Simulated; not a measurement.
# LiF (001) on Ag(100): work function and capacitance, part 2 of 6

How does LiF (001) on Ag(100) act as a gate dielectric or work-function layer?

Plane-wave DFT, PBE-D3(BJ), built-in PAW.

So far, work function, upper face (eV): step 2 (the bare metal) 4.28.

**3. Film on the metal, relaxed, 6 atoms, units 1**

System of this step: 1 unit of LiF (001) on Ag(100). The cell holds 6 atoms: 4 Ag, 1 Li and 1 F. Its edges and angles: a = 2.850 Å, b = 2.850 Å, c = 26.329 Å, α = 90.0°, β = 90.0°, γ = 90.0°. Regions: metal, 4 atoms (4 Ag); film, 2 atoms (1 Li and 1 F). Vacuum lies along c.

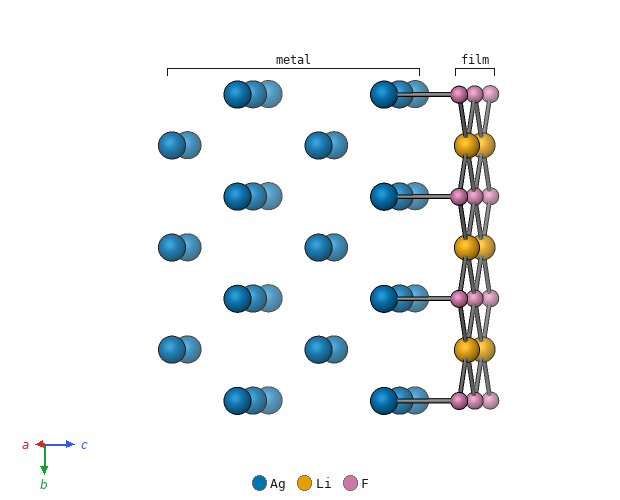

The cell of this step (silver blue, lithium orange, fluorine pink). 2×3×1 cells are drawn. Some periodic images of atoms are drawn too.

The structure is relaxed first, because levels and dipoles at a surface follow the positions of the outer atoms.

The input, input.yaml:

```yaml
crystal:
  lattice:
    - [2.84964033, 0.0, 0.0]
    - [0.0, 2.84964033, 0.0]
    - [0.0, 0.0, 26.3289638078]
  atoms:
    - { symbol: Ag, position: [0.5, 0.5, 0.341828872] }
    - { symbol: Ag, position: [0.0, 0.0, 0.4204237337] }
    - { symbol: Ag, position: [0.5, 0.5, 0.4990185954] }
    - { symbol: Ag, position: [0.0, 0.0, 0.5776134571] }
    - { symbol: Li, position: [0.5, 0.5, 0.658171128] }
    - { symbol: F, position: [0.0, 0.0, 0.658171128] }
kpoints:
  mp_grid: { grid: [12, 12, 1] }
hamiltonian:
  xc: pbe
  dispersion: d3bj
scf:
  occupations: { method: fermi_dirac, width: 0.1 }
  convergence: { dr2_threshold: 1.0e-09 }
efield:
  axis: 3
  dipole_correction: true
  ramp_position: 0.97
  ramp_width: 0.06
relax:
  f_tol: 0.005
  max_steps: 90
  constraints: [{ sites: [0, 1] }]
output:
  write_potential: true
  write_density: true
  volumetric_format: npy
```

Command:

```
$ dft run input.yaml --threads 4 --pin off --max-ram 12288MiB --backend cpu --events-out ev --progress --plain --runs-dir out
```

Numbers of over 12 decimals in the logs are rounded to 6 here.

What it wrote:

```text
[...]
Crystal: 6 atoms, lattice volume = 213.803 Å³
Basis set: ecut = 420 eV, 4195 PW (Γ), exchange–correlation on 40×40×360 points (8 copies of the dense FFT grid, shifted against one another)
Bands: 52, of which v1, the nominal top of the filled ones, is band 43 counted from 1 (42 counted from 0)
Symmetry: 8 space group operations
[...]
k-points: 28 of 144
[...]
SCF iter   1: F=—  HF=-31378.787300 eV  |F-HF|=—  |Δ(HF+E_count)|=         —  Δρ=1.55e-3  dr2=1.03e-2  ethr=1.77e-3  p=0.105 e·Å  D=8.92e-2 V/Å  ΔV_dip=-2.35 eV  dr2_dipole=3.73e-4  V_vac-E_F(+/−)=1.87/4.22 eV  ⟨swp⟩=8.2  Hψ=6159  notcnv=0  defer=14
[...]
SCF iter   9: F=-31378.791203 eV  HF=-31378.791203 eV  |F-HF|=9.68e-10  |Δ(HF+E_count)|=   8.55e-9  Δρ=5.91e-7  dr2=7.87e-10  ethr=1.16e-12  p=0.119 e·Å  D=1.00e-1 V/Å  ΔV_dip=-2.64 eV  dr2_dipole=7.09e-13  V_vac-E_F(+/−)=1.60/4.24 eV  ⟨swp⟩=6.4  Hψ=8778  notcnv=0
SCF 1 converged in 9 iterations: F = -31378.791203 eV  dr2 = 7.87e-10
[...]
relax step   1: F+E_penalty+E_count = -31378.79120265 eV  Δ(F+E_penalty+E_count) = +0.000e0 eV  max|allowed force component| = 2.853e0 eV/Å  Δτ_max = 0.0000 Å  (9 SCF iters, accepted)
[...]
SCF iter  10: F=-31379.145795 eV  HF=-31379.145795 eV  |F-HF|=4.40e-10  |Δ(HF+E_count)|=   3.81e-9  Δρ=4.72e-7  dr2=4.47e-10  ethr=1.16e-12  p=0.065 e·Å  D=5.54e-2 V/Å  ΔV_dip=-1.46 eV  dr2_dipole=5.01e-14  V_vac-E_F(+/−)=2.76/4.22 eV  ⟨swp⟩=8.1  Hψ=8308  notcnv=0
SCF 2 converged in 10 iterations: F = -31379.145795 eV  dr2 = 4.47e-10
relax step   2: F+E_penalty+E_count = -31379.14579468 eV  Δ(F+E_penalty+E_count) = -3.546e-1 eV  max|allowed force component| = 9.820e-1 eV/Å  Δτ_max = 0.1787 Å  (10 SCF iters, accepted)
[...]
SCF iter  10: F=-31379.270861 eV  HF=-31379.270861 eV  |F-HF|=3.77e-9  |Δ(HF+E_count)|=   5.24e-8  Δρ=5.27e-7  dr2=6.07e-10  ethr=1.16e-12  p=0.032 e·Å  D=2.70e-2 V/Å  ΔV_dip=-0.71 eV  dr2_dipole=4.45e-12  V_vac-E_F(+/−)=3.52/4.23 eV  ⟨swp⟩=7.8  Hψ=7897  notcnv=0
SCF 3 converged in 10 iterations: F = -31379.270861 eV  dr2 = 6.07e-10
[...]
relax step   3: F+E_penalty+E_count = -31379.27086066 eV  Δ(F+E_penalty+E_count) = -1.251e-1 eV  max|allowed force component| = 3.065e-1 eV/Å  Δτ_max = 0.1944 Å  (10 SCF iters, accepted)
[...]
relax step   4: F+E_penalty+E_count = -31379.30108867 eV  Δ(F+E_penalty+E_count) = -3.023e-2 eV  max|allowed force component| = 7.159e-2 eV/Å  Δτ_max = 0.1928 Å  (9 SCF iters, accepted)
[...]
relax step   5: F+E_penalty+E_count = -31379.30494998 eV  Δ(F+E_penalty+E_count) = -3.861e-3 eV  max|allowed force component| = 1.351e-2 eV/Å  Δτ_max = 0.0931 Å  (9 SCF iters, accepted)
SCF iter   1: F=—  HF=-31379.306576 eV  |F-HF|=—  |Δ(HF+E_count)|=         —  Δρ=8.94e-4  dr2=4.38e-3  ethr=5.13e-5  p=0.030 e·Å  D=2.51e-2 V/Å  ΔV_dip=-0.66 eV  dr2_dipole=1.98e-4  V_vac-E_F(+/−)=3.58/4.24 eV  ⟨swp⟩=2.6  Hψ=2846  notcnv=0  defer=73
[...]
SCF iter   8: F=-31379.305209 eV  HF=-31379.305209 eV  |F-HF|=1.52e-9  |Δ(HF+E_count)|=   4.52e-9  Δρ=3.63e-7  dr2=2.83e-10  ethr=1.16e-12  p=0.030 e·Å  D=2.52e-2 V/Å  ΔV_dip=-0.66 eV  dr2_dipole=8.98e-12  V_vac-E_F(+/−)=3.58/4.25 eV  ⟨swp⟩=6.2  Hψ=8702  notcnv=0
SCF 6 converged in 8 iterations: F = -31379.305209 eV  dr2 = 2.83e-10
relax step   6: F+E_penalty+E_count = -31379.30520937 eV  Δ(F+E_penalty+E_count) = -2.594e-4 eV  max|allowed force component| = 1.512e-3 eV/Å  Δτ_max = 0.0323 Å  (8 SCF iters, accepted)
NSCF: frozen V_eff on 28 k-points
[...]
SCF converged after 8 iterations
Free energy (F): -31379.305209 eV
[...]
Internal energy: -31379.265553 eV  (E = F + TS)
E sigma→0 (E₀):  -31379.285381 eV
Entropy (-TS):   -0.039656 eV (-6.609 meV/atom)
Fermi energy:    3.616717 eV
Dipole field:    D = 0.025183 V/Å  (p = 0.029755 e·Å, saw-weighted, corrected)
Work function:   Φ+ = 3.5823 eV   Φ− = 4.2454 eV
[...]
--- Forces (eV/Å), atoms counted from 1 ---
  atom   1  Ag     0.00000000     0.00000000    -0.01119702
  atom   2  Ag     0.00000000     0.00000000     0.01244586
  atom   3  Ag     0.00000000     0.00000000    -0.00146534
  atom   4  Ag     0.00000000     0.00000000    -0.00087544
  atom   5  Li     0.00000000     0.00000000    -0.00042348
  atom   6  F     -0.00000000     0.00000000     0.00151239
  max |Σ_I F_I| component: 3.03e-6 eV/Å
--- Band table (eV; the first three rows and the last of 28) ---
  k-point 0: bands = [... 39 lower, 0.5313, 0.6308, 0.6969, 0.6969, 0.9885, 3.4076, 4.8553, 6.5254, ... 5 higher]
  k-point 1: bands = [... 39 lower, 0.3859, 0.4558, 0.5801, 0.7200, 1.3100, 3.6158, 5.1467, 6.6435, ... 5 higher]
  k-point 2: bands = [... 39 lower, 0.3486, 0.3606, 0.5434, 0.7155, 1.8140, 4.1595, 5.8989, 6.9945, ... 5 higher]
  k-point 27: bands = [... 39 lower, 1.0798, 1.1544, 6.1201, 6.1201, 8.0047, 8.0047, 10.3630, 10.3630, ... 5 higher]
--- Relaxed structure (6 steps of the walk, 6 accepted, 0 SCFs on fresh bases) ---
  F+E_penalty+E_count = -31379.30520937 eV   max|allowed force component| = 1.512e-3 eV/Å
  atoms:
    - { symbol: Ag, position: [0.5, 0.5, 0.341829] }
    - { symbol: Ag, position: [0.0, 0.0, 0.420424] }
    - { symbol: Ag, position: [0.5, 0.5, 0.499413] }
    - { symbol: Ag, position: [0, 0.0, 0.577508] }
    - { symbol: Li, position: [0.5, 0.5, 0.679447] }
    - { symbol: F, position: [0, 0.0, 0.682372] }
```

Wall time 42 s (4 threads of Arm Neoverse V1, shared host); peak memory 0.65 GiB.

Relaxation path:

```csv
step,energy less that of the first step (eV),largest force component (eV/Å)
1,0.0000,2.8529
2,-0.3546,0.9820
3,-0.4797,0.3065
4,-0.5099,0.0716
5,-0.5137,0.0135
6,-0.5140,0.0015
```

The run keeps the 8 symmetry operations that it works with, so distortions that break them were not tested.

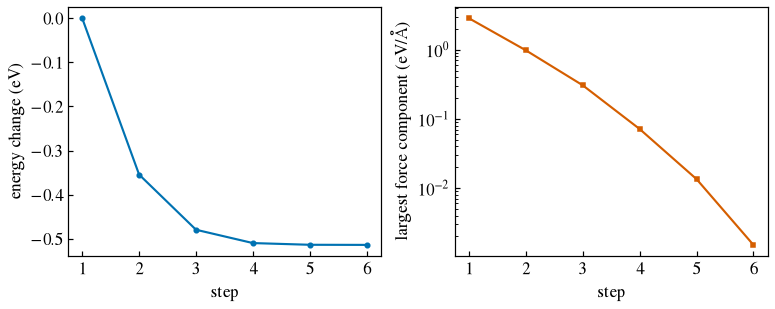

Energy and largest force along the relaxation.

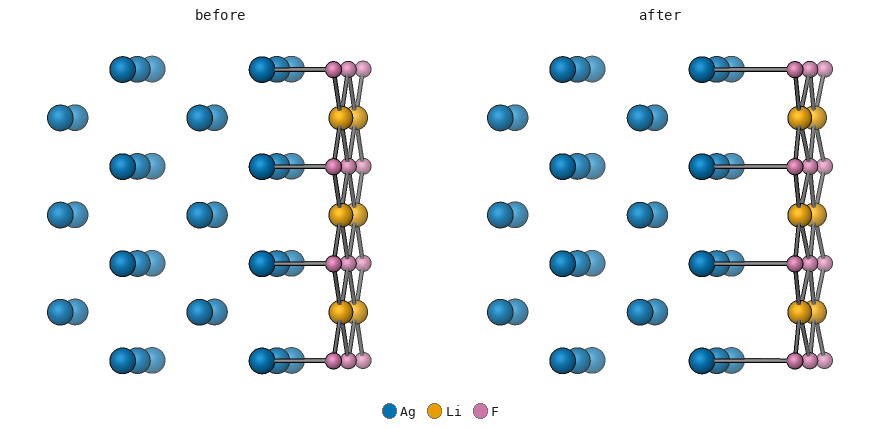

The structure before and after the relaxation, drawn at the same scale.

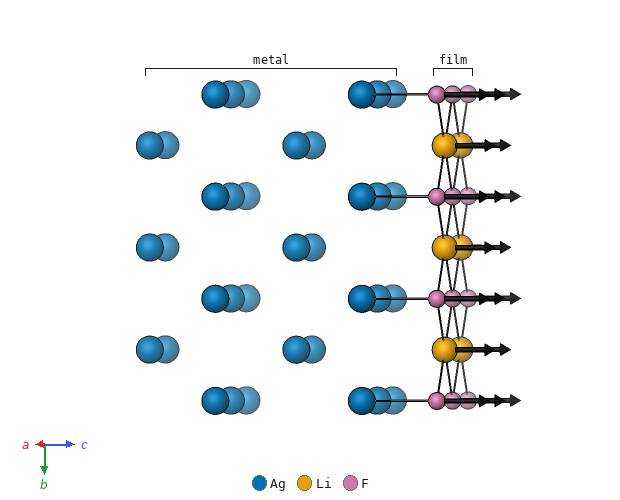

Displacements in the relaxation, exaggerated; the longest in the cell stands for 0.64 Å. 2×3×1 cells are drawn. Some periodic images of atoms are drawn too.

The atoms that moved most (Å):

```
atom     dx     dy     dz  length
  F6  0.000  0.000  0.637   0.637
 Li5  0.000  0.000  0.560   0.560
 Ag3  0.000  0.000  0.010   0.010
```

Final coordinates:

```xyz
6
Lattice="2.8496 0.0000 0.0000 0.0000 2.8496 0.0000 0.0000 0.0000 26.3290" Properties=species:S:1:pos:R:3
Ag    1.4248    1.4248    9.0000
Ag    0.0000    0.0000   11.0693
Ag    1.4248    1.4248   13.1490
Ag    0.0000    0.0000   15.2052
Li    1.4248    1.4248   17.8891
F     0.0000    0.0000   17.9662
```

Numbers from this step:

| Property | Result |
| --- | --- |
| energy at zero smearing | -31379.2854 eV |
| work function, upper face | 3.582 eV |
| work function, lower face | 4.245 eV |
| dipole along the normal | 0.02975 e·Å |
| step between the vacuum levels | -0.6631 eV |

Running mean over 2.069 and then 2.015 Å of the planar mean; the ramp of the sawtooth is left out. The electron's electrostatic potential energy less the Fermi level by z:

| z (Å) | electron's electrostatic potential energy less the Fermi level (eV) |
| --- | --- |
| 4 | 4.24 |
| 5 | 4.24 |
| 6 | 4.12 |
| 7 | 2.79 |
| 8 | -1.32 |
| 9 | -5.16 |
| 10 | -6.18 |
| 11 | -6.23 |
| 12 | -6.21 |
| 13 | -6.24 |
| 14 | -6.27 |
| 15 | -5.73 |
| 16 | -3.39 |
| 17 | -2.15 |
| 18 | -2.36 |
| 19 | 0.281 |
| 20 | 3.04 |
| 21 | 3.56 |
| 22 | 3.58 |
| 23 | 3.58 |

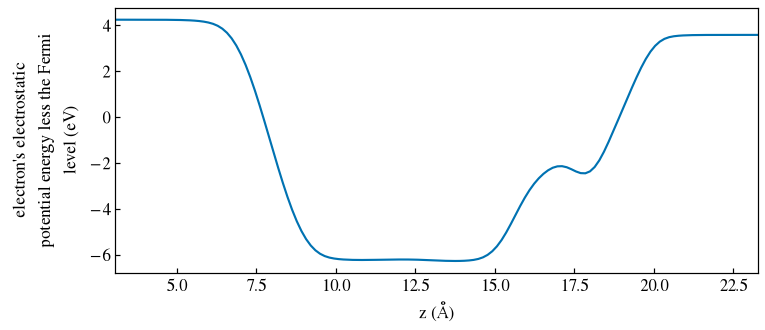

Electron's electrostatic potential energy less the Fermi level, plotted against z.

The relaxation took 6 steps and lowered the energy by 0.51 eV; the largest force on the free atoms ends at 0.0015 eV/Å.

The work function is now 3.58 eV, -0.70 eV from the bare metal.

**4. Single point, 6 atoms, units 1, field 0.1 V/Å**

A sawtooth potential applies the field, turning back in the middle of the vacuum. With the dipole correction the typed value is the field outside the slab. The induced dipole is small, so the SCF threshold is tight.

The input, input.yaml:

```yaml
crystal:
  lattice:
    - [2.84964033, 0.0, 0.0]
    - [0.0, 2.84964033, 0.0]
    - [0.0, 0.0, 26.3289638078]
  atoms:
    - { symbol: Ag, position: [0.5, 0.5, 0.341828872] }
    - { symbol: Ag, position: [0.0, 0.0, 0.4204237337] }
    - { symbol: Ag, position: [0.5, 0.5, 0.4994126119] }
    - { symbol: Ag, position: [0.0, 0.0, 0.5775080401] }
    - { symbol: Li, position: [0.5, 0.5, 0.6794473933] }
    - { symbol: F, position: [0.0, 0.0, 0.682372497] }
kpoints:
  mp_grid: { grid: [12, 12, 1] }
hamiltonian:
  xc: pbe
  dispersion: d3bj
scf:
  occupations: { method: fermi_dirac, width: 0.1 }
  convergence: { dr2_threshold: 1.0e-10 }
efield:
  axis: 3
  dipole_correction: true
  ramp_position: 0.97
  ramp_width: 0.06
  amplitude: 0.1
output:
  write_potential: true
  write_density: true
  volumetric_format: npy
```

What it wrote:

```text
[...]
Crystal: 6 atoms, lattice volume = 213.803 Å³
Basis set: ecut = 420 eV, 4195 PW (Γ)
Bands: 52, of which v1, the nominal top of the filled ones, is band 43 counted from 1 (42 counted from 0)
Symmetry: 8 space group operations
[...]
k-points: 28 of 144
[...]
SCF iter   1: F=—  HF=-31381.787663 eV  |F-HF|=—  |Δ(HF+E_count)|=         —  Δρ=5.54e-2  dr2=1.08e1  ethr=3.10e-3  p=0.053 e·Å  D=4.52e-2 V/Å  ΔV_dip=-1.19 eV  dr2_dipole=1.46e0  V_vac-E_F(+/−)=5.39/4.18 eV  ⟨swp⟩=8.6  Hψ=6180  notcnv=0  defer=18
[...]
SCF iter  14: F=-31379.310602 eV  HF=-31379.310602 eV  |F-HF|=7.28e-11  |Δ(HF+E_count)|=  3.57e-10  Δρ=1.81e-7  dr2=6.32e-11  ethr=1.00e-12  p=0.077 e·Å  D=6.54e-2 V/Å  ΔV_dip=-1.72 eV  dr2_dipole=2.39e-13  V_vac-E_F(+/−)=4.27/3.59 eV  ⟨swp⟩=14.0  Hψ=5404  notcnv=0
SCF 1 converged in 14 iterations: F = -31379.310602 eV  dr2 = 6.32e-11
[...]
SCF converged after 14 iterations
Free energy (F): -31379.310602 eV
[...]
Internal energy: -31379.270893 eV  (E = F + TS)
E sigma→0 (E₀):  -31379.290747 eV
Entropy (-TS):   -0.039709 eV (-6.618 meV/atom)
Fermi energy:    3.584119 eV
Dipole field:    D = 0.065424 V/Å  (p = 0.077302 e·Å, saw-weighted, corrected)
Work function:   not extracted (applied field tilts the vacuum); planar V_es + V_field profile in the machine report
[...]
--- Band table (eV; the first three rows and the last of 28) ---
  k-point 0: bands = [... 39 lower, 0.4996, 0.5978, 0.6646, 0.6646, 0.9600, 3.3714, 4.8237, 6.7447, ... 5 higher]
  k-point 1: bands = [... 39 lower, 0.3540, 0.4240, 0.5474, 0.6877, 1.2805, 3.5797, 5.1140, 6.8610, ... 5 higher]
  k-point 2: bands = [... 39 lower, 0.3198, 0.3277, 0.5112, 0.6831, 1.7838, 4.1234, 5.8644, 7.2052, ... 5 higher]
  k-point 27: bands = [... 39 lower, 1.0497, 1.1202, 6.0881, 6.0881, 7.9728, 7.9728, 10.3310, 10.3310, ... 5 higher]
```

It took 12 s on 4 threads; peak memory 0.69 GiB.

Numbers from this step:

```yaml
energy_at_zero_smearing: -31379.2907 eV
dipole_along_the_normal: 0.07730 e·Å
```

The dipole is 0.0773 e·Å.

**5. Atoms held, 6 atoms, units 1, field -0.1 V/Å**

Changes to input.yaml since step 4:

```diff
@@ -25,3 +25,3 @@
   ramp_width: 0.06
-  amplitude: 0.1
+  amplitude: -0.1
 output:
```

What it wrote:

```text
[...]
Crystal: 6 atoms, lattice volume = 213.803 Å³
Basis set: ecut = 420 eV, 4195 PW (Γ)
Bands: 52, of which v1, the nominal top of the filled ones, is band 43 counted from 1 (42 counted from 0)
Symmetry: 8 space group operations
[...]
k-points: 28 of 144
[...]
SCF iter   1: F=—  HF=-31381.761991 eV  |F-HF|=—  |Δ(HF+E_count)|=         —  Δρ=5.52e-2  dr2=1.07e1  ethr=3.10e-3  p=-0.053 e·Å  D=-4.51e-2 V/Å  ΔV_dip=1.19 eV  dr2_dipole=1.41e0  V_vac-E_F(+/−)=4.25/5.49 eV  ⟨swp⟩=9.1  Hψ=6297  notcnv=0  defer=17
[...]
SCF iter  14: F=-31379.304644 eV  HF=-31379.304644 eV  |F-HF|=2.04e-10  |Δ(HF+E_count)|=  3.78e-10  Δρ=1.65e-7  dr2=5.46e-11  ethr=1.00e-12  p=-0.018 e·Å  D=-1.50e-2 V/Å  ΔV_dip=0.39 eV  dr2_dipole=1.71e-13  V_vac-E_F(+/−)=2.83/4.86 eV  ⟨swp⟩=13.7  Hψ=5352  notcnv=0
SCF 1 converged in 14 iterations: F = -31379.304644 eV  dr2 = 5.46e-11
[...]
SCF converged after 14 iterations
Free energy (F): -31379.304644 eV
[...]
Internal energy: -31379.265038 eV  (E = F + TS)
E sigma→0 (E₀):  -31379.284841 eV
Entropy (-TS):   -0.039606 eV (-6.601 meV/atom)
Fermi energy:    3.647916 eV
Dipole field:    D = -0.014972 V/Å  (p = -0.017690 e·Å, saw-weighted, corrected)
Work function:   not extracted (applied field tilts the vacuum); planar V_es + V_field profile in the machine report
[...]
--- Band table (eV; the first three rows and the last of 28) ---
  k-point 0: bands = [... 39 lower, 0.5617, 0.6626, 0.7279, 0.7279, 1.0159, 3.4417, 4.8846, 6.2912, ... 5 higher]
  k-point 1: bands = [... 39 lower, 0.4167, 0.4864, 0.6117, 0.7511, 1.3383, 3.6498, 5.1762, 6.4118, ... 5 higher]
  k-point 2: bands = [... 39 lower, 0.3764, 0.3923, 0.5743, 0.7467, 1.8431, 4.1938, 5.9274, 6.7726, ... 5 higher]
  k-point 27: bands = [... 39 lower, 1.1085, 1.1875, 6.1509, 6.1509, 8.0354, 8.0354, 10.3937, 10.3937, ... 5 higher]
```

Elapsed: 13 s, on 4 threads; peak memory 0.69 GiB.

This step gave:

* energy at zero smearing: -31379.2848 eV
* dipole along the normal: -0.01769 e·Å

The dipole is -0.0177 e·Å.

**6. Response with the atoms held, 6 atoms, units 1**

This step: plane-wave DFT, PBE-D3(BJ), built-in PAW; a film on a metal in a field, atoms held.

The two fields give this film's response with the atoms held: the electronic part.

Numbers from this step:

```
equivalent conductor thickness p/(ε₀AE) : 10.58 Å
distance between the outer atoms        : 8.966 Å
vacuum-equivalent thickness             : -0.01653 Å
film thickness                          : 2.761 Å
```

Local field over the applied field, running mean. From the potentials at -0.1 and 0.1 V/Å; running mean over 2.069 and then 2.015 Å. Local field over applied field against z:

| z (Å) | local field over applied field |
| --- | --- |
| 5 | 0.981 |
| 6 | 0.902 |
| 7 | 0.662 |
| 8 | 0.301 |
| 9 | 0.0549 |
| 10 | -7.5e-5 |
| 11 | 0.00472 |
| 12 | 0.00422 |
| 13 | 0.00683 |
| 14 | 0.00325 |
| 15 | 0.0423 |
| 16 | 0.183 |
| 17 | 0.322 |
| 18 | 0.436 |
| 19 | 0.656 |
| 20 | 0.884 |
| 21 | 0.980 |
| 22 | 0.997 |

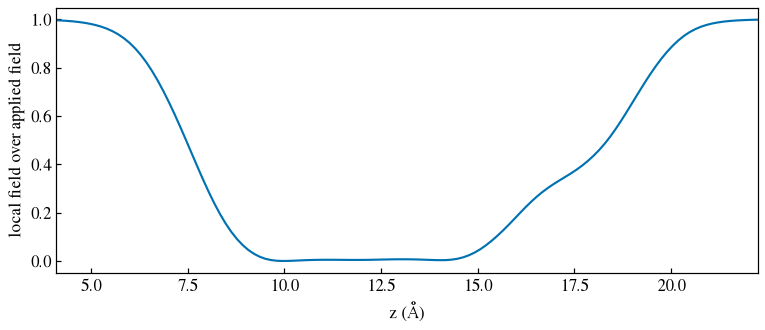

Local field over applied field against z.

The induced electron density oscillates, so the rows of the table below give means over windows of 1 Å about each position, cut where the curve ends. Its maxima inside the range that stand out by 2 % of the span (Å: e/Å³ per V/Å): 7.9: 0.00387, 11.1: 2.0e-4, 14.2: 3.9e-4, 17.3: 0.00192, 18.0: 8.0e-5. Its minima: 9.8: -4.6e-4, 13.2: -1.8e-4, 16.1: -0.00323, 17.8: -6.3e-4, 18.7: -0.00351.

Electrons, planar mean, per unit field. Table of induced electron density by z; means over each step:

| z (Å) | induced electron density (e/Å³ per V/Å) |
| --- | --- |
| 5 | 8.4e-5 |
| 6 | 4.6e-4 |
| 7 | 0.00199 |
| 8 | 0.00306 |
| 9 | 1.8e-5 |
| 10 | -2.1e-4 |
| 11 | 1.0e-4 |
| 12 | -2.4e-5 |
| 13 | -9.3e-5 |
| 14 | 2.0e-4 |
| 15 | -8.1e-5 |
| 16 | -0.00222 |
| 17 | 5.5e-4 |
| 18 | -6.0e-4 |
| 19 | -0.00260 |
| 20 | -5.7e-4 |
| 21 | -7.3e-5 |
| 22 | -1.1e-5 |

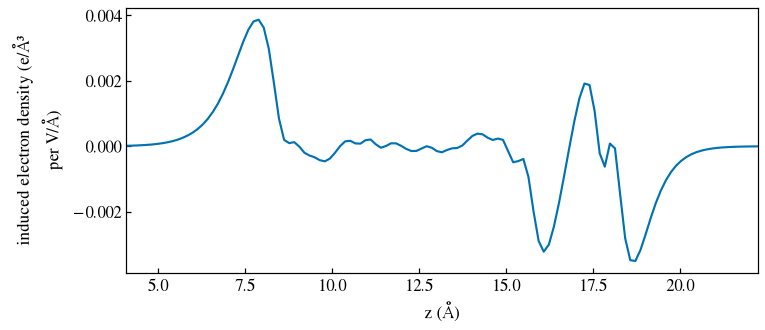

Induced electron density against z.

By hand: between -0.1 and 0.1 V/Å the dipole changes by 0.09499 e·Å, a slope of 0.4750 e·Å²/V. A perfect conductor of thickness t has p = ε₀AEt, so t = 180.95 × 0.4750 / 8.120 = 10.58 Å (e/ε₀ = 180.95 V·Å, A in Å²).

From the metal's top layer to the film's top atom it is 2.8 Å, gap included. Seen from far outside, the potential is that of a bare conductor whose surface lies 0.02 Å over the top atom: the vacuum-equivalent thickness, -0.02 Å.

(Continued in part 3 of 6.)

[Logs are printed without paths, hosts, clocks, repeated set-up lines and the standing remarks that a program may print on its own settings, such as how far it seeks lower states.]

[Hosts, paths, dates, database ids (printed as entryN), source tags and the programs' standing remarks are cut or masked in the printed files.]

[Maps of the electrostatic potential energy from the program leave out the sawtooth potential of an applied field or a dipole correction, so their vacuum need not be flat; planar profiles and work functions include it.]
